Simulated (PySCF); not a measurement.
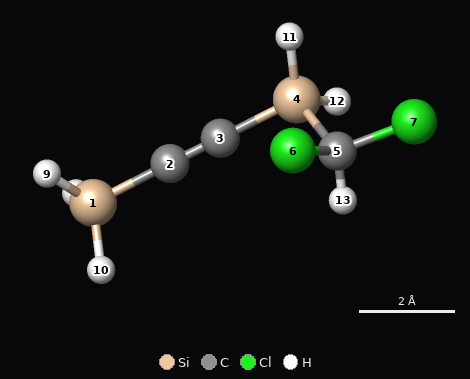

*The structure as given in the input (ball-and-stick view, seen at a tilt; atoms are numbered from 1 in the order of the input).*

C3H6Cl2Si2: spin–spin coupling calculation

The run: spin–spin coupling calculation of C3H6Cl2Si2, SMILES [SiH3]C#C[SiH2]C(Cl)Cl. Method and program: LC-wPBE/aug-cc-pVDZ indirect spin-spin coupling, non-relativistic, gas phase (PySCF 2.14.0).

The geometry comes from this level: GFN2-xTB. Figures and captions count atoms from 1; the log counts them from 0 in places.

Input file:
```
{"job": {"kind": "j", "xc": "LC-wPBE", "basis": "aug-cc-pVDZ"}, "charge": 0, "multiplicity": 1}
Si    -3.222649     0.488225    -0.112147
C     -1.370110     0.555822    -0.149551
C     -0.159148     0.587953    -0.175400
Si     1.684710     0.628782    -0.205228
C      2.200861    -1.119133    -0.847822
Cl     1.665370    -2.373525     0.292799
Cl     3.968358    -1.189757    -1.025097
H     -3.713247     1.834405    -0.414704
H     -3.629334     0.066149     1.228858
H     -3.655974    -0.469424    -1.131160
H      2.258041     0.783164     1.128289
H      2.186594     1.595028    -1.183073
H      1.782141    -1.387203    -1.816452
```

The first line tells a small driver script what to run in PySCF; the rest is the geometry in Å.

Run on 1 CPU thread, shared host.

Launch command:
```bash
OMP_NUM_THREADS=1 python <driver script> task.json out
```

What the program printed:
```
coarse grid: 13480 points
cycle   1  E = -1616.5787407231  dE =  6.910e-01  |g| = 5.624e-01  |ddm| = 1.546e+01
cycle   2  E = -1616.6062491890  dE = -2.751e-02  |g| = 5.555e-01  |ddm| = 4.115e+00
cycle   3  E = -1616.6814620413  dE = -7.521e-02  |g| = 5.273e-02  |ddm| = 1.395e+00
cycle   4  E = -1616.6825311198  dE = -1.069e-03  |g| = 3.286e-02  |ddm| = 5.334e-01
cycle   5  E = -1616.6828070230  dE = -2.759e-04  |g| = 1.334e-02  |ddm| = 1.478e-01
cycle   6  E = -1616.6828547248  dE = -4.770e-05  |g| = 2.860e-03  |ddm| = 6.266e-02
cycle   7  E = -1616.6828589248  dE = -4.200e-06  |g| = 8.082e-04  |ddm| = 1.857e-02
final grid: 113200 points
cycle   8  E = -1616.7391637840  dE = -2.404e-05  |g| = 3.836e-03  |ddm| = 3.015e-01
cycle   9  E = -1616.7391648164  dE = -1.032e-06  |g| = 3.170e-03  |ddm| = 2.447e-02
cycle  10  E = -1616.7391673317  dE = -2.515e-06  |g| = 3.928e-04  |ddm| = 8.727e-03
cycle  11  E = -1616.7391673696  dE = -3.782e-08  |g| = 1.443e-04  |ddm| = 2.304e-03
cycle  12  E = -1616.7391673786  dE = -9.050e-09  |g| = 3.167e-05  |ddm| = 1.041e-03
cycle  13  E = -1616.7391673792  dE = -5.966e-10  |g| = 1.603e-05  |ddm| = 4.147e-04
```

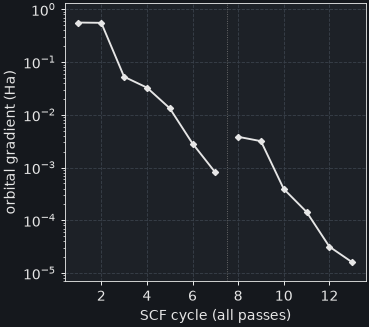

*Convergence of the self-consistent field: orbital gradient against the SCF cycle. The dotted line marks the change from a coarse to the final integration grid.*

The first 7 cycles use a coarse grid, the final grid takes over at cycle 8, and the field converges after 13 cycles in all.

```
converged SCF energy = -1616.7391673792

Indirect spin-spin couplings (Hz)
  i      j    bonds     total        FC       PSO       DSO        SD
  0 Si   1 C    1   -106.105  -106.483     1.324    -0.088    -0.858
  0 Si   2 C    2     -8.545    -8.148    -0.111     0.063    -0.350
  0 Si   3 Si   3      3.181     3.115     0.016    -0.017     0.067
  0 Si   4 C    4      0.985     0.985    -0.004     0.006    -0.003
  0 Si   7 H    1   -176.369  -176.848     0.596    -0.140     0.023
  0 Si   8 H    1   -179.375  -179.852     0.604    -0.141     0.014
  0 Si   9 H    1   -178.182  -178.662     0.604    -0.142     0.019
  0 Si  10 H    4      1.069     1.019    -0.033     0.097    -0.015
  0 Si  11 H    4      1.022     0.972    -0.033     0.098    -0.015
  1 C    2 C    1    135.448   131.386     3.926     0.136         -
  1 C    3 Si   2     -9.318    -8.276    -0.590     0.052    -0.504
  1 C    4 C    3      3.457     3.496    -0.035    -0.004         -
  1 C    7 H    2     -2.805    -2.635    -0.047    -0.124         -
  1 C    8 H    2     -2.563    -2.387    -0.046    -0.130         -
  1 C    9 H    2     -2.795    -2.623    -0.044    -0.128         -
  1 C   10 H    3      3.870     3.779     0.336    -0.245         -
  1 C   11 H    3      3.686     3.591     0.343    -0.248         -
  1 C   12 H    4     -0.173    -0.186     0.000     0.012         -
  2 C    3 Si   1   -117.416  -118.117     1.585    -0.121    -0.763
  2 C    4 C    2      2.278     2.224    -0.013     0.068         -
  2 C    7 H    3      3.799     3.721     0.322    -0.245         -
  2 C    8 H    3      3.752     3.680     0.315    -0.243         -
  2 C    9 H    3      3.583     3.509     0.314    -0.240         -
  2 C   10 H    2      1.469     1.672    -0.083    -0.120         -
  2 C   11 H    2      2.012     2.215    -0.083    -0.120         -
  2 C   12 H    3      0.290     0.129    -0.029     0.190         -
  3 Si   4 C    1    -68.005   -66.849     0.642    -0.147    -1.650
  3 Si   7 H    4      1.243     1.219    -0.038     0.078    -0.015
  3 Si   8 H    4      1.278     1.248    -0.036     0.080    -0.014
  3 Si   9 H    4      1.256     1.223    -0.038     0.083    -0.013
  3 Si  10 H    1   -203.927  -204.426     0.934    -0.328    -0.108
  3 Si  11 H    1   -189.847  -190.265     0.788    -0.311    -0.059
  3 Si  12 H    2      2.351     2.315     0.105     0.015    -0.084
  4 C    7 H    5      0.715     0.751     0.050    -0.086         -
  4 C    9 H    5      1.185     1.150     0.016     0.019         -
  4 C   10 H    2     -0.893    -0.837    -0.095     0.039         -
  4 C   11 H    2      4.884     4.879    -0.046     0.051         -
  4 C   12 H    1    174.047   173.147    -0.398     1.297         -
  7 H    8 H    2     -1.400     0.297     0.647    -2.344         -
  7 H    9 H    2     -1.616     0.066     0.643    -2.325         -
  7 H   10 H    5     -0.175     0.079     0.219    -0.473         -
  7 H   11 H    5      0.957     1.061     0.132    -0.236         -
  7 H   12 H    6     -0.181    -0.028     0.131    -0.284         -
  8 H    9 H    2     -1.152     0.564     0.645    -2.361         -
  8 H   10 H    5      1.096     1.189     0.126    -0.218         -
  8 H   11 H    5      0.421     0.803     0.293    -0.674         -
  8 H   12 H    6     -0.158    -0.009     0.155    -0.305         -
  9 H   10 H    5      0.400     0.775     0.294    -0.669         -
  9 H   11 H    5     -0.159     0.076     0.215    -0.450         -
 10 H   11 H    2      4.403     6.050     0.468    -2.114         -
 10 H   12 H    3      3.536     4.696     0.933    -2.093         -
 11 H   12 H    3      0.222     0.096     0.143    -0.018         -
```

Summary:

```tsv
quantity	value
outcome	converged
total energy	−1616.739167 hartree
HOMO	−10.73 eV
LUMO	0.82 eV
dipole moment	2.27 D
wall time	83 s
peak memory	1.1 GiB
```

Notes:

Settings chosen away from the usual ones: LC-wPBE/aug-cc-pVDZ.

Hardware used: one thread of Arm Neoverse V1. The machine was shared with other jobs.
